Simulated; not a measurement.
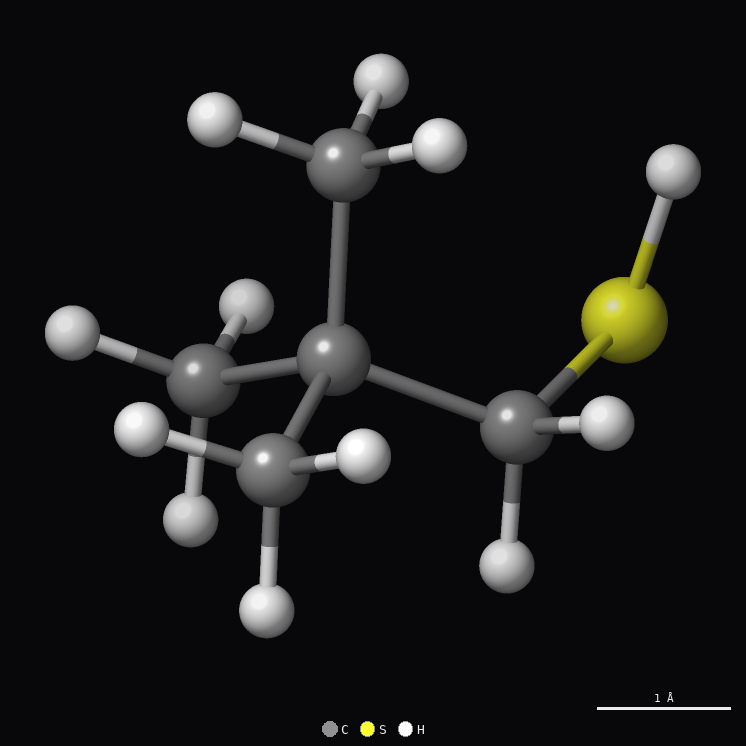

The structure as it stands in the input.

The calculation was set up as follows.

```yaml
crystal:
  periodic: [false, false, false]
  atoms:
    - {symbol: C, position_ang: [-0.641316, -1.304756, -0.273261]}
    - {symbol: C, position_ang: [0.184871, -0.042759, -0.055355]}
    - {symbol: C, position_ang: [1.540032, -0.420427, 0.540493]}
    - {symbol: C, position_ang: [0.394109, 0.675678, -1.382919]}
    - {symbol: C, position_ang: [-0.502574, 0.884635, 0.954188]}
    - {symbol: S, position_ang: [-2.147692, 1.510509, 0.521207]}
    - {symbol: H, position_ang: [-0.113098, -1.998411, -0.932327]}
    - {symbol: H, position_ang: [-1.602212, -1.072016, -0.737756]}
    - {symbol: H, position_ang: [-0.832003, -1.822018, 0.672216]}
    - {symbol: H, position_ang: [2.152639, 0.467208, 0.722658]}
    - {symbol: H, position_ang: [2.091978, -1.073213, -0.140772]}
    - {symbol: H, position_ang: [1.422296, -0.950243, 1.490165]}
    - {symbol: H, position_ang: [1.018874, 1.564516, -1.254241]}
    - {symbol: H, position_ang: [0.891220, 0.017909, -2.100544]}
    - {symbol: H, position_ang: [-0.559585, 0.990887, -1.811233]}
    - {symbol: H, position_ang: [-0.564551, 0.400368, 1.931606]}
    - {symbol: H, position_ang: [0.099993, 1.787871, 1.086547]}
    - {symbol: H, position_ang: [-2.832970, 0.384263, 0.769307]}
basis:
  gaussian: {orbitals: def2-SVP}
hamiltonian: {xc: {name: PBE}, dispersion: d4}
md: {timestep: 0.5 fs, n_steps: 50, ensemble: nvt_nose_hoover, temperature: 700, initial_velocities: maxwell_boltzmann, seed: 322}
```

Command:

```sh
dft run in.yaml --threads 2 --pin off --events-out ev --progress --plain --max-ram 32768MiB --backend cpu
```

What the program printed (its end):

```
mean field -16196.01702949 eV, -595.1926477791 hartree, gradient 2.4e-5 eV, S^2 0.000000; 1 other end points of the search recorded, 0 dependent functions left out
the calculation of the forces begins
reference -16196.01706478 eV, -595.1926490759 hartree; 29, 29 occupied and 119, 119 virtual orbitals, 1691 factors
md step    50: t =    25.00 fs  T =   327.7 K  F+E_penalty+E_count = -16196.45313549 eV  E_kin = 0.677686 eV  conserved = -16195.79589753 eV  (31 SCF iters, 3 dispersion substeps)
Total energy: -16196.45317078 eV, -595.2086756758 hartree
Atom 0 at    -0.796335    -1.235767    -0.194157 Å, force    -1.039774     0.333473     1.249533 eV/Å
Atom 1 at     0.214897    -0.024057    -0.079190 Å, force    -0.462057    -0.020045     0.721642 eV/Å
Atom 2 at     1.602846    -0.519299     0.504841 Å, force     0.962901     1.081907    -1.314386 eV/Å
Atom 3 at     0.507312     0.756890    -1.381717 Å, force     1.263723     0.083090    -0.820682 eV/Å
Atom 4 at    -0.440416     0.993151     0.925398 Å, force    -1.771607    -3.045901    -1.272072 eV/Å
Atom 5 at    -2.205795     1.436124     0.526681 Å, force     0.324566    -0.050161     0.195255 eV/Å
Atom 6 at    -0.372516    -2.143753    -0.619833 Å, force     0.580956    -0.457197    -0.320665 eV/Å
Atom 7 at    -1.706270    -0.992663    -0.857151 Å, force     0.942905    -0.092647     0.894604 eV/Å
Atom 8 at    -1.181575    -1.571949     0.910399 Å, force     0.710091     0.783001    -2.219376 eV/Å
Atom 9 at     2.350531     0.394364     0.554362 Å, force    -1.174764    -1.382531     0.101834 eV/Å
Atom 10 at     2.092901    -1.245945    -0.245145 Å, force    -0.583406     0.664881     0.839456 eV/Å
Atom 11 at     1.572645    -1.008889     1.500822 Å, force    -0.228273     0.086741    -0.070173 eV/Å
Atom 12 at     1.124032     1.721192    -1.111737 Å, force    -0.954271    -1.385430    -0.475849 eV/Å
Atom 13 at     1.210965     0.100345    -2.015314 Å, force    -0.779235     0.803166     0.338001 eV/Å
Atom 14 at    -0.382706     1.061724    -2.027247 Å, force     0.620882    -0.331050     0.817682 eV/Å
Atom 15 at    -0.385792     0.557646     1.904375 Å, force    -0.131779    -0.327160     1.281507 eV/Å
Atom 16 at     0.053182     1.890017     0.920116 Å, force     1.701533     2.986700     0.017135 eV/Å
Atom 17 at    -2.703444     0.173381     0.702829 Å, force     0.017608     0.269161     0.036555 eV/Å
Dipole moment:     0.216856    -0.254883     0.042460 e Å
```

The calculation finished and met its thresholds.

Time and hardware: the run behind this (18 atoms in its input) needed 2.9 min of wall time on 2 threads of AMD EPYC 7R13. The host was shared with other jobs. The program was a development build.
